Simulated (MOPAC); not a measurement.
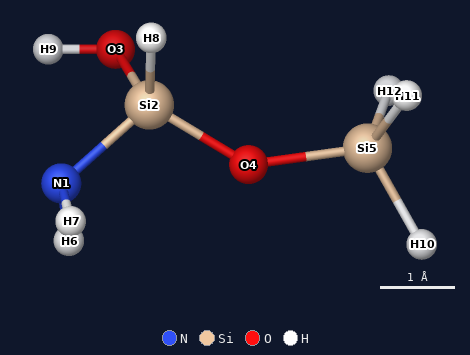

**Figure 1.** The input geometry (ball-and-stick view, seen at a tilt; atoms are numbered from 1 in the order of the input).

**Energy and gradient calculation of Si$_{2}$NH$_{7}$O$_{2}$**

Si$_{2}$NH$_{7}$O$_{2}$, computed with PM7, closed shell, dispersion built in (MOPAC 23.2.5).

The geometry: force field.

Input (job.mop)
```
PM7 1SCF DISP GRADIENTS BONDS AUX(PRECISION=9) THREADS=1
H7NO2Si2, PM7

N -0.194200 1 1.562800 1 -1.449500 1
Si 0.525500 1 0.317600 1 -0.702100 1
O 0.435200 1 -0.853800 1 -1.856200 1
O -0.321000 1 -0.020800 1 0.597400 1
Si -0.351200 1 -1.059500 1 1.882500 1
H -1.234700 1 1.400400 1 -1.489300 1
H -0.146800 1 2.418400 1 -0.845100 1
H 1.944200 1 0.721500 1 -0.361100 1
H 0.440800 1 -0.490300 1 -2.704100 1
H -1.530600 1 -0.793600 1 2.785400 1
H 0.867900 1 -0.801500 1 2.709800 1
H -0.358100 1 -2.456400 1 1.466200 1
```

Run on 1 thread of Arm Neoverse N1, 98 GiB of memory available, shared host.

Run as:
```bash
mopac job.mop
```

The program's output
```
MOPAC v23.2.5
PM7 CALCULATION RESULTS

 *  PM7        - The PM7 Hamiltonian to be used
 *  1SCF       - DO 1 SCF AND THEN STOP
 *  THREADS=1  - MULTI-THREADING NOT USED
 *  AUX        - OUTPUT AUXILIARY INFORMATION
 *  GRADIENTS  - ALL GRADIENTS TO BE PRINTED
 *  DISP       - PRINT DISPERSION AND HYDROGEN BOND ENERGIES
 *  BONDS      - FINAL BOND-ORDER MATRIX TO BE PRINTED
PM7 1SCF DISP GRADIENTS BONDS AUX(PRECISION=9) THREADS=1
 H7NO2Si2, PM7

   ATOM   CHEMICAL          X               Y               Z
  NUMBER   SYMBOL      (ANGSTROMS)     (ANGSTROMS)     (ANGSTROMS)

     1       N         -0.19420000  *   1.56280000  *  -1.44950000  *
     2      Si          0.52550000  *   0.31760000  *  -0.70210000  *
     3       O          0.43520000  *  -0.85380000  *  -1.85620000  *
     4       O         -0.32100000  *  -0.02080000  *   0.59740000  *
     5      Si         -0.35120000  *  -1.05950000  *   1.88250000  *
     6       H         -1.23470000  *   1.40040000  *  -1.48930000  *
     7       H         -0.14680000  *   2.41840000  *  -0.84510000  *
     8       H          1.94420000  *   0.72150000  *  -0.36110000  *
     9       H          0.44080000  *  -0.49030000  *  -2.70410000  *
    10       H         -1.53060000  *  -0.79360000  *   2.78540000  *
    11       H          0.86790000  *  -0.80150000  *   2.70980000  *
    12       H         -0.35810000  *  -2.45640000  *   1.46620000  *

          CARTESIAN COORDINATES

    NO.       ATOM           X           Y           Z

     1         N         -0.1942      1.5628     -1.4495
     2        Si          0.5255      0.3176     -0.7021
     3         O          0.4352     -0.8538     -1.8562
     4         O         -0.3210     -0.0208      0.5974
     5        Si         -0.3512     -1.0595      1.8825
     6         H         -1.2347      1.4004     -1.4893
     7         H         -0.1468      2.4184     -0.8451
     8         H          1.9442      0.7215     -0.3611
     9         H          0.4408     -0.4903     -2.7041
    10         H         -1.5306     -0.7936      2.7854
    11         H          0.8679     -0.8015      2.7098
    12         H         -0.3581     -2.4564      1.4662

           Empirical Formula: H7 N O2 Si2  =    12 atoms

      MOLECULAR POINT GROUP   :   C1

      RHF CALCULATION, NO. OF DOUBLY OCCUPIED LEVELS = 16

 -------------------------------------------------------------------------------
 PM7 1SCF DISP GRADIENTS BONDS AUX(PRECISION=9) THREADS=1
 H7NO2Si2, PM7

     1SCF WAS SPECIFIED, SO BFGS WAS NOT USED
     SCF FIELD WAS ACHIEVED

                              PM7 CALCULATION

          FINAL HEAT OF FORMATION =       -166.81158 KCAL/MOL =    -697.93966 KJ/MOL

          TOTAL ENERGY            =     -24848.80544 KCAL/MOL = ELECTRONIC ENERGY + CORE-CORE REPULSION
          ENERGY OF ATOMS         =      24681.49304 KCAL/MOL
                              SUM =       -167.31240 KCAL/MOL
          DISPERSION ENERGY       =         -0.35503 KCAL/MOL
          MM CORR. FOR Si-O-H     =          0.85585 KCAL/MOL
                              SUM =       -166.81158 KCAL/MOL = FINAL HEAT OF FORMATION

          TOTAL ENERGY            =      -1077.54619 EV
          ELECTRONIC ENERGY       =      -3437.41855 EV
          CORE-CORE REPULSION     =       2359.87236 EV
          COSMO AREA              =        143.79 SQUARE ANGSTROMS
          COSMO VOLUME            =        137.31 CUBIC ANGSTROMS

          GRADIENT NORM           =        218.38473          =       63.04224 PER ATOM
          IONIZATION POTENTIAL    =         10.511212 EV
          HOMO LUMO ENERGIES (EV) =        -10.511  0.598
          NO. OF FILLED LEVELS    =         16
          MOLECULAR WEIGHT        =        109.2318         POINT GROUP:  C1

          MOLECULAR DIMENSIONS (Angstroms)

            Atom       Atom       Distance
            H    10    H     9     5.84064
            H    12    H     7     4.78710
            H     6    H     8     3.26554

          SCF CALCULATIONS        =          1

          WALL-CLOCK TIME         =      0.020 SECONDS
          COMPUTATION TIME        =      0.019 SECONDS

          LARGEST ATOMIC GRADIENTS

          Atom     Label                     Cartesian Gradients           Cartesian Coordinates       |Gradient|
                                           X          Y          Z        X          Y          Z

             1       N                  75.954   -115.702     22.884   -0.19420    1.56280   -1.44950    140.284
             2      Si                 -80.610    102.377    -47.642    0.52550    0.31760   -0.70210    138.739
             3       O                  -6.976     -6.566    -46.991    0.43520   -0.85380   -1.85620     47.958
             9       H                   1.431      7.530     47.009    0.44080   -0.49030   -2.70410     47.630
             4       O                  -3.945     31.631    -28.254   -0.32100   -0.02080    0.59740     42.595
             5      Si                   1.639    -22.661     -5.766   -0.35120   -1.05950    1.88250     23.440
            10       H                 -14.767      1.855     17.205   -1.53060   -0.79360    2.78540     22.749
             8       H                  18.052     10.121      4.041    1.94420    0.72150   -0.36110     21.087
             7       H                  -3.248    -11.853     15.865   -0.14680    2.41840   -0.84510     20.069
             6       H                  -1.131     -1.241     15.441   -1.23470    1.40040   -1.48930     15.532

       FINAL  POINT  AND  DERIVATIVES

   PARAMETER     ATOM    TYPE            VALUE        GRADIENT
      1          1  N    CARTESIAN X    -0.194200     75.954271  KCAL/ANGSTROM
      2          1  N    CARTESIAN Y     1.562800   -115.701952  KCAL/ANGSTROM
      3          1  N    CARTESIAN Z    -1.449500     22.883631  KCAL/ANGSTROM
      4          2 Si    CARTESIAN X     0.525500    -80.609623  KCAL/ANGSTROM
      5          2 Si    CARTESIAN Y     0.317600    102.376521  KCAL/ANGSTROM
      6          2 Si    CARTESIAN Z    -0.702100    -47.641781  KCAL/ANGSTROM
      7          3  O    CARTESIAN X     0.435200     -6.975983  KCAL/ANGSTROM
      8          3  O    CARTESIAN Y    -0.853800     -6.566389  KCAL/ANGSTROM
      9          3  O    CARTESIAN Z    -1.856200    -46.991310  KCAL/ANGSTROM
     10          4  O    CARTESIAN X    -0.321000     -3.944944  KCAL/ANGSTROM
     11          4  O    CARTESIAN Y    -0.020800     31.630612  KCAL/ANGSTROM
     12          4  O    CARTESIAN Z     0.597400    -28.254433  KCAL/ANGSTROM
     13          5 Si    CARTESIAN X    -0.351200      1.639104  KCAL/ANGSTROM
     14          5 Si    CARTESIAN Y    -1.059500    -22.660561  KCAL/ANGSTROM
     15          5 Si    CARTESIAN Z     1.882500     -5.765703  KCAL/ANGSTROM
     16          6  H    CARTESIAN X    -1.234700     -1.130873  KCAL/ANGSTROM
     17          6  H    CARTESIAN Y     1.400400     -1.241053  KCAL/ANGSTROM
     18          6  H    CARTESIAN Z    -1.489300     15.441112  KCAL/ANGSTROM
     19          7  H    CARTESIAN X    -0.146800     -3.248141  KCAL/ANGSTROM
     20          7  H    CARTESIAN Y     2.418400    -11.852522  KCAL/ANGSTROM
     21          7  H    CARTESIAN Z    -0.845100     15.865461  KCAL/ANGSTROM
     22          8  H    CARTESIAN X     1.944200     18.052474  KCAL/ANGSTROM
     23          8  H    CARTESIAN Y     0.721500     10.120932  KCAL/ANGSTROM
     24          8  H    CARTESIAN Z    -0.361100      4.040736  KCAL/ANGSTROM
     25          9  H    CARTESIAN X     0.440800      1.430601  KCAL/ANGSTROM
     26          9  H    CARTESIAN Y    -0.490300      7.530145  KCAL/ANGSTROM
     27          9  H    CARTESIAN Z    -2.704100     47.009490  KCAL/ANGSTROM
     28         10  H    CARTESIAN X    -1.530600    -14.766739  KCAL/ANGSTROM
     29         10  H    CARTESIAN Y    -0.793600      1.855038  KCAL/ANGSTROM
     30         10  H    CARTESIAN Z     2.785400     17.204611  KCAL/ANGSTROM
     31         11  H    CARTESIAN X     0.867900     12.301547  KCAL/ANGSTROM
     32         11  H    CARTESIAN Y    -0.801500      4.850083  KCAL/ANGSTROM
     33         11  H    CARTESIAN Z     2.709800      6.922455  KCAL/ANGSTROM
     34         12  H    CARTESIAN X    -0.358100      1.298304  KCAL/ANGSTROM
     35         12  H    CARTESIAN Y    -2.456400     -0.340857  KCAL/ANGSTROM
     36         12  H    CARTESIAN Z     1.466200     -0.714271  KCAL/ANGSTROM

   ATOM   CHEMICAL          X               Y               Z
  NUMBER   SYMBOL      (ANGSTROMS)     (ANGSTROMS)     (ANGSTROMS)

     1       N         -0.19420000  *   1.56280000  *  -1.44950000  *
     2      Si          0.52550000  *   0.31760000  *  -0.70210000  *
     3       O          0.43520000  *  -0.85380000  *  -1.85620000  *
     4       O         -0.32100000  *  -0.02080000  *   0.59740000  *
     5      Si         -0.35120000  *  -1.05950000  *   1.88250000  *
     6       H         -1.23470000  *   1.40040000  *  -1.48930000  *
     7       H         -0.14680000  *   2.41840000  *  -0.84510000  *
     8       H          1.94420000  *   0.72150000  *  -0.36110000  *
     9       H          0.44080000  *  -0.49030000  *  -2.70410000  *
    10       H         -1.53060000  *  -0.79360000  *   2.78540000  *
    11       H          0.86790000  *  -0.80150000  *   2.70980000  *
    12       H         -0.35810000  *  -2.45640000  *   1.46620000  *

                             CARTESIAN COORDINATES

   1    N       -0.194200000     1.562800000    -1.449500000
   2   Si        0.525500000     0.317600000    -0.702100000
   3    O        0.435200000    -0.853800000    -1.856200000
   4    O       -0.321000000    -0.020800000     0.597400000
   5   Si       -0.351200000    -1.059500000     1.882500000
   6    H       -1.234700000     1.400400000    -1.489300000
   7    H       -0.146800000     2.418400000    -0.845100000
   8    H        1.944200000     0.721500000    -0.361100000
   9    H        0.440800000    -0.490300000    -2.704100000
  10    H       -1.530600000    -0.793600000     2.785400000
  11    H        0.867900000    -0.801500000     2.709800000
  12    H       -0.358100000    -2.456400000     1.466200000

           Empirical Formula: H7 N O2 Si2  =    12 atoms

      MOLECULAR POINT GROUP   :   C1

                  EIGENVALUES
 -36.19471 -29.86494 -29.59348 -18.20599 -17.32168 -16.87434 -16.24195 -15.78070
 -14.72326 -14.15913 -13.25699 -12.36312 -12.05927 -11.70203 -11.52438 -10.51121
   0.59850   1.15442   1.89071   2.48738   2.58211   2.86332   4.63220   6.06782
   6.14935   7.32560   8.48298  21.78994  21.93872  22.69613  22.90991  24.08873
  24.51770  24.65162  25.24443  26.15409  26.40052

              NET ATOMIC CHARGES AND DIPOLE CONTRIBUTIONS

  ATOM NO.   TYPE          CHARGE      No. of ELECS.   s-Pop       p-Pop       d-Pop
    1          N          -0.595272        5.5953     1.61649     3.97879
    2         Si           0.522333        3.4777     0.76880     2.33259     0.37628
    3          O          -0.634867        6.6349     1.73243     4.90243
    4          O          -0.673005        6.6730     1.64548     5.02753
    5         Si           0.222469        3.7775     0.91002     2.66916     0.19835
    6          H           0.271151        0.7288     0.72885
    7          H           0.261975        0.7380     0.73803
    8          H           0.113761        0.8862     0.88624
    9          H           0.362483        0.6375     0.63752
   10          H           0.054950        0.9451     0.94505
   11          H           0.045836        0.9542     0.95416
   12          H           0.048186        0.9518     0.95181
 DIPOLE           X         Y         Z       TOTAL
 POINT-CHG.     0.950     1.320     1.886     2.491
 HYBRID        -1.597    -0.035    -0.571     1.696
 SUM           -0.647     1.286     1.315     1.950

          ATOMIC ORBITAL ELECTRON POPULATIONS

     Atom    s        px        py        pz      x^2-y^2     xz        z^2       yz        xy
    1  N   1.61649   1.24662   1.24036   1.49181
    2 Si   0.76880   0.99381   0.68893   0.64985   0.07219   0.07151   0.08149   0.09773   0.05336
    3  O   1.73243   1.91070   1.60986   1.38187
    4  O   1.64548   1.75844   1.71227   1.55682
    5 Si   0.91002   1.06185   0.87300   0.73431   0.04626   0.05792   0.03681   0.04564   0.01173
    6  H   0.72885
    7  H   0.73803
    8  H   0.88624
    9  H   0.63752
   10  H   0.94505
   11  H   0.95416
   12  H   0.95181

          BONDING CONTRIBUTION OF EACH M.O.

  1.4038  1.2858  1.2574  1.8466  1.6224  1.8297  1.6863  1.7594  1.3345  1.0871
  1.3387  1.1484  1.3807  0.8878  1.2883  0.8085 -1.4179 -1.7557 -1.7339 -1.9275
 -1.8777 -1.9020 -1.8356 -1.8156 -1.7977 -1.8563 -1.7696 -0.0720 -0.0715 -0.2453
 -0.2421 -0.2832 -0.1970 -0.2351 -0.2282 -0.3174 -0.3840

            (VALENCIES)   BOND ORDERS

     1  N     (3.034)     2 Si 1.168     7  H 0.887     6  H 0.875     4  O 0.039     3  O 0.034     5 Si 0.020

     2 Si     (4.264)     1  N 1.168     3  O 1.017     4  O 1.003     8  H 0.933     5 Si 0.042     6  H 0.039
                          7  H 0.029     9  H 0.024

     3  O     (1.955)     2 Si 1.017     9  H 0.837     1  N 0.034     4  O 0.032     8  H 0.018     7  H 0.014

     4  O     (2.070)     2 Si 1.003     5 Si 0.929     1  N 0.039     3  O 0.032     8  H 0.018    11  H 0.015
                         12  H 0.014    10  H 0.010

     5 Si     (3.936)    12  H 0.981    10  H 0.980    11  H 0.980     4  O 0.929     2 Si 0.042     1  N 0.020

     6  H     (0.926)     1  N 0.875     2 Si 0.039

     7  H     (0.931)     1  N 0.887     2 Si 0.029     3  O 0.014

     8  H     (0.987)     2 Si 0.933     3  O 0.018     4  O 0.018

     9  H     (0.869)     3  O 0.837     2 Si 0.024

    10  H     (0.997)     5 Si 0.980     4  O 0.010

    11  H     (0.998)     5 Si 0.980     4  O 0.015

    12  H     (0.998)     5 Si 0.981     4  O 0.014

 *                    *
 * JOB ENDED NORMALLY *
 *                    *

 TOTAL JOB TIME:             0.03 SECONDS

 == MOPAC DONE ==
```

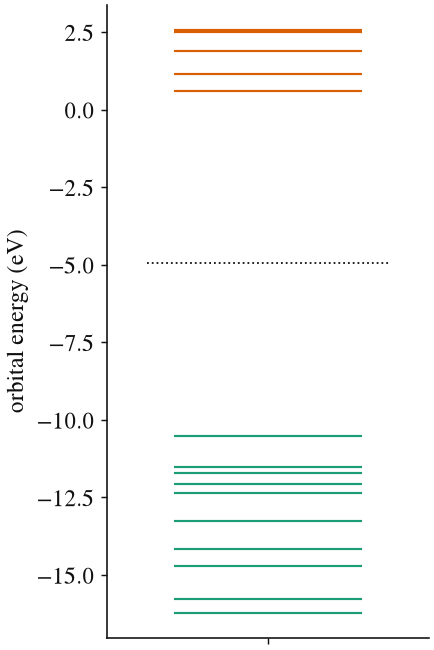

**Figure 2.** Orbital energies near the frontier; the dotted line parts filled from empty levels, and levels within 0.02 eV of each other stand side by side. Highest filled −10.51 eV, lowest empty 0.60 eV, 11.11 eV apart.

Key numbers

- outcome: converged
- total energy: −39.599092 hartree
- dispersion energy: −0.000566 hartree
- heat of formation: −166.81 kcal/mol
- basis functions: 37
- largest force: 6.083 eV/Å
- HOMO: −10.51 eV
- LUMO: 0.60 eV
- dipole moment: 1.95 D
- peak memory: 0.044 GiB

Remarks

MOPAC's energies along a path are heats of formation.
